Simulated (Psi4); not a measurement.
# Run report: NH$_{3}$ (charge +1), single-point calculation

NH$_{3}$, charge +1, multiplicity 2, SMILES [NH3+], computed with B3LYP/6-311+G**, UKS (Psi4 1.11).

The geometry comes from this level: GFN2-xTB.

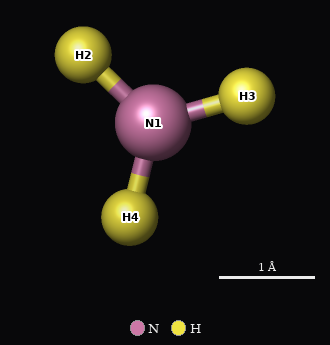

The structure as given in the input (ball-and-stick view, seen on its broad side; atoms are numbered from 1 in the order of the input). Bond lengths as drawn: H–N 1.03 Å.

Input (job.py)
```python
import psi4

psi4.set_memory('1600 MB')
psi4.set_num_threads(1)
psi4.core.set_output_file('h3n.out', False)

mol = psi4.geometry("""
1 2
N      0.000140    -0.000820    -0.000330
H      0.510700    -0.238750     0.859300
H     -0.995460    -0.239520    -0.089810
H      0.484620     0.479080    -0.769160
symmetry c1
""")

options = {'basis': '6-311+G**', 'reference': 'uks', 'puream': True, 'scf_type': 'df', 'dft_radial_points': 99, 'dft_spherical_points': 590, 'df_basis_scf': 'cc-pvdz-jkfit', 'maxiter': 150}
psi4.set_options(options)

result, w = psi4.energy('B3LYP', molecule=mol, return_wfn=True)
print('E =', round(result, 9))
```

Hardware: 1 thread of AMD EPYC (Zen 4), 16 GiB of memory available, shared host.

Launched with:
```bash
python job.py
```

Log
```
=> Loading Basis Set <=

    Name: 6-311+G**
    Role: ORBITAL
    Keyword: BASIS

         ---------------------------------------------------------
                                   SCF
                              UKS Reference
                        1 Threads,   1525 MiB Core
         ---------------------------------------------------------

  ==> Geometry <==

    Molecular point group: c1
    Full point group: C1

    Geometry (in Angstrom), charge = 1, multiplicity = 2:

       Center              X                  Y                   Z               Mass
    ------------   -----------------  -----------------  -----------------  -----------------
         N            0.000033147176    -0.000193555831    -0.000078132629    14.003074004430
         H            0.510593147176    -0.238123555831     0.859551867371     1.007825032230
         H           -0.995566852824    -0.238893555831    -0.089558132629     1.007825032230
         H            0.484513147176     0.479706444169    -0.768908132629     1.007825032230

  Running in c1 symmetry.

  Rotational constants: A =     10.56075  B =     10.55503  C =      5.27896 [cm^-1]
  Rotational constants: A = 316603.36146  B = 316431.81272  C = 158259.12757 [MHz]
  Nuclear repulsion =   11.704920460444230

  Charge       = 1
  Multiplicity = 2
  Electrons    = 9
  Nalpha       = 5
  Nbeta        = 4

  ==> Algorithm <==

  SCF Algorithm Type is DF.
  DIIS enabled.
  MOM disabled.
  Fractional occupation disabled.
  Guess Type is SAD.
  Energy threshold   = 1.00e-06
  Density threshold  = 1.00e-06
  Integral threshold = 1.00e-12

  ==> Primary Basis <==

  Basis Set: 6-311+G**
    Blend: 6-311+G**
    Number of shells: 22
    Number of basis functions: 40
    Number of Cartesian functions: 41
    Spherical Harmonics?: true
    Max angular momentum: 2

  ==> DFT Potential <==

   => LibXC <=

    Version 7.1.2

   => Composite Functional: B3LYP <=

    B3LYP Hyb-GGA Exchange-Correlation Functional

    Deriv               =              1
    GGA                 =           TRUE
    Meta                =          FALSE

    Exchange Hybrid     =           TRUE
    MP2 Hybrid          =          FALSE

   => Exchange Functionals <=

    0.0800   Slater exchange
    0.7200         Becke 88

   => Exact (HF) Exchange <=

    0.2000               HF

   => Correlation Functionals <=

    0.1900   Vosko, Wilk & Nusair (VWN5_RPA)
    0.8100   Lee, Yang & Parr

   => LibXC Density Thresholds  <==

    XC_HYB_GGA_XC_B3LYP:  1.00E-15

   => Molecular Quadrature <=

    Radial Scheme          =       TREUTLER
    Pruning Scheme         =           NONE
    Nuclear Scheme         =       TREUTLER

    Blocking Scheme        =         OCTREE
    BS radius alpha        =              1
    Pruning alpha          =              1
    Radial Points          =             99
    Spherical Points       =            590
    Total Points           =         226666
    Total Blocks           =           1682
    Max Points             =            256
    Max Functions          =             40
    Weights Tolerance      =       1.00E-15

   => Loading Basis Set <=

    Name: CC-PVDZ-JKFIT
    Role: JKFIT
    Keyword: DF_BASIS_SCF

  ==> Integral Setup <==

  DFHelper Memory: AOs need 0.002 GiB; user supplied 0.863 GiB.
  SCF_SUBTYPE=INCORE selected. In-core MEM_DF algorithm will be used.
  Using in-core AOs.

  ==> MemDFJK: Density-Fitted J/K Matrices <==

    J tasked:                   Yes
    K tasked:                   Yes
    wK tasked:                   No
    Memory [MiB]:               883
    Algorithm:                 Core
    Schwarz Cutoff:           1E-12
    Mask sparsity (%):       0.0000
    Fitting Condition:        1E-10

   => Auxiliary Basis Set <=

  Basis Set: CC-PVDZ-JKFIT
    Blend: CC-PVDZ-JKFIT
    Number of shells: 51
    Number of basis functions: 139
    Number of Cartesian functions: 156
    Spherical Harmonics?: true
    Max angular momentum: 3

  Cached 100.0% of DFT collocation blocks in 0.255 [GiB].

  Minimum eigenvalue in the overlap matrix is 7.8189108450E-03.
  Reciprocal condition number of the overlap matrix is 1.3479269862E-03.
    Using symmetric orthogonalization.

  ==> Pre-Iterations <==

  SCF Guess: Superposition of Atomic Densities via on-the-fly atomic UHF (no occupation information).

   -------------------------
    Irrep   Nso     Nmo
   -------------------------
     A         40      40
   -------------------------
    Total      40      40
   -------------------------

  ==> Iterations <==

                           Total Energy        Delta E     RMS |[F,P]|

   @DF-UKS iter SAD:   -56.13656582338601   -5.61366e+01   0.00000e+00
   @DF-UKS iter   1:   -56.16286188005074   -2.62961e-02   8.63613e-03 ADIIS/DIIS
   @DF-UKS iter   2:   -56.15928653276056    3.57535e-03   8.62295e-03 ADIIS/DIIS
   @DF-UKS iter   3:   -56.20777135074021   -4.84848e-02   3.80548e-04 ADIIS/DIIS
   @DF-UKS iter   4:   -56.20791107191182   -1.39721e-04   6.45625e-05 DIIS
   @DF-UKS iter   5:   -56.20791849916692   -7.42726e-06   1.30702e-05 DIIS
   @DF-UKS iter   6:   -56.20791878761522   -2.88448e-07   1.04248e-06 DIIS
   @DF-UKS iter   7:   -56.20791878949061   -1.87539e-09   1.07532e-07 DIIS
  Energy and wave function converged.

  ==> Post-Iterations <==

   Electrons on quadrature grid:
      Nalpha   =    5.0000000062 ; deviation = 6.188e-09
      Nbeta    =    4.0000000040 ; deviation = 4.042e-09
      Ntotal   =    9.0000000102 ; deviation = 1.023e-08

   @Spin Contamination Metric:   3.504110898E-03
   @S^2 Expected:                7.500000000E-01
   @S^2 Observed:                7.535041109E-01
   @S   Expected:                5.000000000E-01
   @S   Observed:                5.000000000E-01

    Orbital Energies [Eh]
    ---------------------

    Alpha Occupied:

       1A    -14.757402     2A     -1.266228     3A     -0.876737
       4A     -0.876669     5A     -0.714710

    Alpha Virtual:

       6A     -0.245278     7A     -0.157624     8A     -0.157614
       9A     -0.111781    10A     -0.101223    11A     -0.101173
      12A     -0.076707    13A      0.228584    14A      0.228678
      15A      0.255025    16A      0.367385    17A      0.367419
      18A      0.419170    19A      0.527730    20A      0.812993
      21A      0.813086    22A      1.089434    23A      1.264541
      24A      1.264750    25A      1.378794    26A      1.520365
      27A      1.742664    28A      1.742910    29A      2.007566
      30A      2.007751    31A      2.185450    32A      2.259071
      33A      2.259098    34A      2.630326    35A      2.661551
      36A      2.661733    37A      3.339213    38A      4.294745
      39A      4.294888    40A     35.113314

    Beta Occupied:

       1A    -14.735275     2A     -1.208295     3A     -0.860496
       4A     -0.860425

    Beta Virtual:

       5A     -0.493020     6A     -0.233619     7A     -0.152571
       8A     -0.152562     9A     -0.101179    10A     -0.101127
      11A     -0.091850    12A     -0.066535    13A      0.229669
      14A      0.229765    15A      0.266351    16A      0.377654
      17A      0.377690    18A      0.483710    19A      0.560717
      20A      0.835402    21A      0.835494    22A      1.084616
      23A      1.265245    24A      1.265452    25A      1.387693
      26A      1.582934    27A      1.742414    28A      1.742659
      29A      2.069378    30A      2.069561    31A      2.193350
      32A      2.260716    33A      2.260738    34A      2.665101
      35A      2.671612    36A      2.671798    37A      3.442117
      38A      4.317606    39A      4.317753    40A     35.136694

    Final Occupation by Irrep:
              A
    DOCC [     4 ]
    SOCC [     1 ]
    NA   [     5 ]
    NB   [     4 ]

  @DF-UKS Final Energy:   -56.20791878949061

   => Energetics <=

    Nuclear Repulsion Energy =             11.7049204604442298
    One-Electron Energy =                 -95.1891368758691669
    Two-Electron Energy =                  33.5061459689927545
    DFT Exchange-Correlation Energy =      -6.2298483430584248
    Empirical Dispersion Energy =           0.0000000000000000
    VV10 Nonlocal Energy =                  0.0000000000000000
    Total Energy =                        -56.2079187894906056

  UHF NO Occupations:
  HONO-2 :    3  A 1.9996836
  HONO-1 :    4  A 1.9988802
  HONO-0 :    5  A 1.0000000
  LUNO+0 :    6  A 0.0011198
  LUNO+1 :    7  A 0.0003164
  LUNO+2 :    8  A 0.0003163
  LUNO+3 :    9  A 0.0000002

Computation Completed

Properties will be evaluated at   0.000000,   0.000000,   0.000000 [a0]

Properties computed using the SCF density matrix

 Multipole Moments:

 ------------------------------------------------------------------------------------
     Multipole            Electronic (a.u.)      Nuclear  (a.u.)        Total (a.u.)
 ------------------------------------------------------------------------------------

 L = 1.  Multiply by 2.5417464519 to convert [e a0] to [Debye]
 Dipole X            :          0.0001069           -0.0004319           -0.0003250
 Dipole Y            :         -0.0008554            0.0025217            0.0016663
 Dipole Z            :         -0.0003131            0.0010179            0.0007048
 Magnitude           :                                                    0.0018382

 ------------------------------------------------------------------------------------

	total time  =          4 seconds =       0.07 minutes
```

Standard output
```
E = -56.207918789
```

Summary

```tsv
quantity	value
outcome	converged
total energy	−56.207919 hartree
basis functions	40
⟨S²⟩	0.754
wall time	4.8 s
peak memory	0.47 GiB
```
